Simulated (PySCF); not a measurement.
**Run report: C$_{5}$H$_{3}$NS, NMR shielding calculation**

System: C$_{5}$H$_{3}$NS (3-cyanothiophene), SMILES N#Cc1ccsc1.
Method: GIAO PBE0/pcSseg-1 NMR shielding, non-relativistic, gas phase (PySCF 2.14.0).

The geometry comes from this level: GFN2-xTB, MD frame at 6600 fs, 300 K. Figures and captions count atoms from 1; the log counts them from 0 in places.

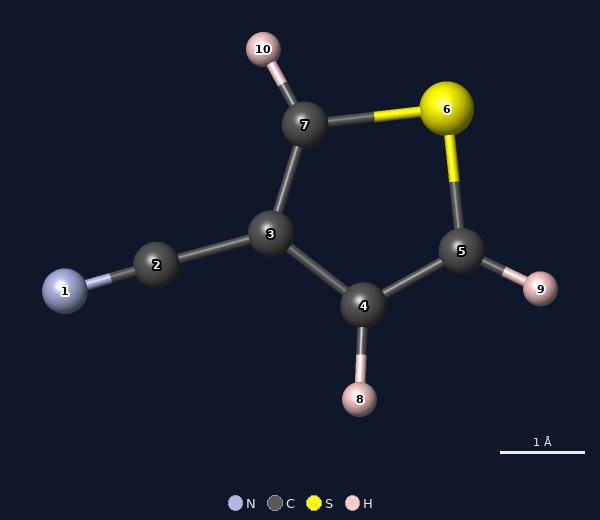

**Figure 1.** The input geometry (ball-and-stick view, seen on its broad side; atoms are numbered from 1 in the order of the input). Bond lengths as drawn: C–C 1.35 to 1.43 Å, C–H 1.05 to 1.14 Å, C–N 1.15 Å and C–S 1.71 to 1.72 Å.

The input
```
{"job": {"kind": "nmr", "xc": "PBE0", "basis": "pcSseg-1", "pop": false}, "charge": 0, "multiplicity": 1}
N     -1.669491    -5.051684    -1.526454
C     -0.557515    -5.279602    -1.341777
C      0.824681    -5.507755    -1.056408
C      1.343397    -6.174743     0.066612
C      2.692957    -6.241488     0.053645
S      3.400438    -5.405029    -1.276044
C      1.831324    -4.978741    -1.812485
H      0.723543    -6.576220     0.941484
H      3.275404    -6.645835     0.822797
H      1.866725    -4.554049    -2.778899
```

The first line tells a small driver script what to run in PySCF; the rest is the geometry in Å.

Run on 1 CPU thread, shared host.

Command:
```bash
OMP_NUM_THREADS=1 python <driver script> task.json out
```

What the program printed
```
coarse grid: 9976 points
cycle   1  E = -644.6706135543  dE =  1.368e+00  |g| = 4.298e-01  |ddm| = 3.440e+00
cycle   2  E = -644.5387154676  dE =  1.319e-01  |g| = 8.850e-01  |ddm| = 1.291e+00
cycle   3  E = -644.7151466422  dE = -1.764e-01  |g| = 1.115e-01  |ddm| = 8.651e-01
cycle   4  E = -644.7173007675  dE = -2.154e-03  |g| = 6.122e-02  |ddm| = 1.670e-01
cycle   5  E = -644.7182714322  dE = -9.707e-04  |g| = 1.326e-02  |ddm| = 8.438e-02
cycle   6  E = -644.7183127577  dE = -4.133e-05  |g| = 4.533e-03  |ddm| = 1.642e-02
cycle   7  E = -644.7183178419  dE = -5.084e-06  |g| = 9.130e-04  |ddm| = 4.920e-03
final grid: 94896 points
cycle   8  E = -644.7620601018  dE = -1.417e-05  |g| = 8.025e-03  |ddm| = 2.924e-02
cycle   9  E = -644.7620403929  dE =  1.971e-05  |g| = 1.166e-02  |ddm| = 2.034e-02
cycle  10  E = -644.7620760098  dE = -3.562e-05  |g| = 1.026e-03  |ddm| = 1.383e-02
cycle  11  E = -644.7620762305  dE = -2.207e-07  |g| = 5.006e-04  |ddm| = 1.434e-03
cycle  12  E = -644.7620762840  dE = -5.347e-08  |g| = 1.344e-04  |ddm| = 4.305e-04
cycle  13  E = -644.7620762875  dE = -3.576e-09  |g| = 4.611e-05  |ddm| = 1.313e-04
cycle  14  E = -644.7620762880  dE = -4.752e-10  |g| = 9.539e-06  |ddm| = 4.995e-05
```

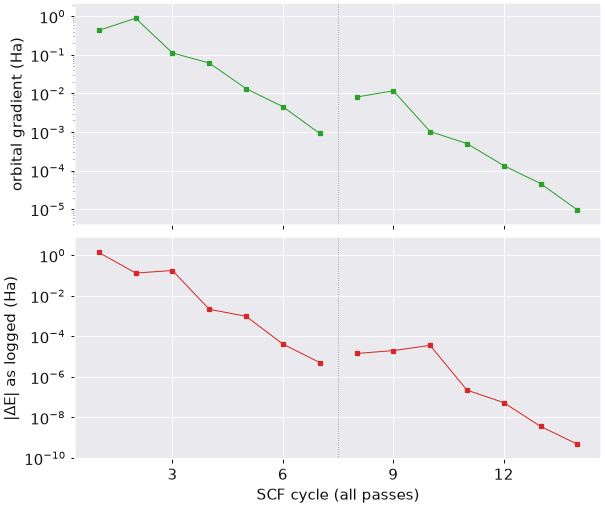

**Figure 2.** Convergence of the self-consistent field: orbital gradient and size of the energy change against the SCF cycle. The dotted line marks the change from a coarse to the final integration grid. The first 7 cycles use a coarse grid, the final grid takes over at cycle 8, and the field converges after 14 cycles in all.

```
converged SCF energy = -644.7620762880

GIAO shielding tensors (ppm)
atom      isotropic    diamagn.    paramagn.     s11        s22        s33       span
  0 N      -49.921     343.229    -393.151   -221.603   -174.520    246.358    467.961
  1 C       66.979     262.170    -195.190    -50.305    -41.823    293.065    343.370
  2 C       73.720     257.919    -184.199      1.314     71.921    147.925    146.611
  3 C       50.565     248.591    -198.026    -32.468     40.474    143.688    176.155
  4 C       50.607     268.437    -217.830    -34.626     40.741    145.706    180.332
  5 S      260.893    1056.772    -795.879     71.754    245.649    465.276    393.522
  6 C       42.545     242.395    -199.850    -45.585     22.973    150.247    195.831
  7 H       23.217      26.561      -3.345     19.617     24.250     25.784      6.167
  8 H       24.971      29.767      -4.797     21.945     25.528     27.438      5.493
  9 H       24.431      31.377      -6.946     21.095     24.239     27.958      6.863
```

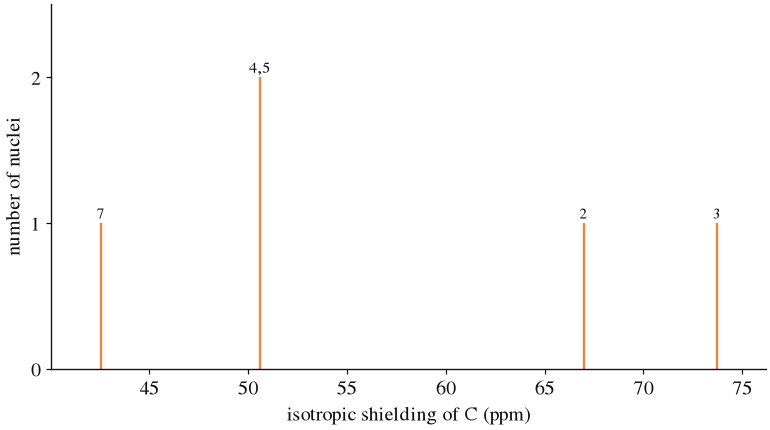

**Figure 3.** Isotropic shieldings of the carbon nuclei in this fixed geometry, labelled by atom number; shielding grows to the right, so chemical shift grows to the left. The least shielded is C7 (42.5 ppm), the most shielded C3 (73.7 ppm).

Key numbers

| quantity | value |
| --- | --- |
| outcome | converged |
| total energy | −644.762076 hartree |
| HOMO | −7.68 eV |
| LUMO | −1.57 eV |
| dipole moment | 4.27 D |
| isotropic shielding, N | −49.9 ppm |
| isotropic shielding, C | 42.5 to 73.7 ppm |
| isotropic shielding, S | 260.9 ppm |
| isotropic shielding, H | 23.2 to 25.0 ppm |
| wall time | 10 s |
| peak memory | 0.71 GiB |

Hardware used: one thread of Arm Neoverse V1. The machine was shared with other jobs.
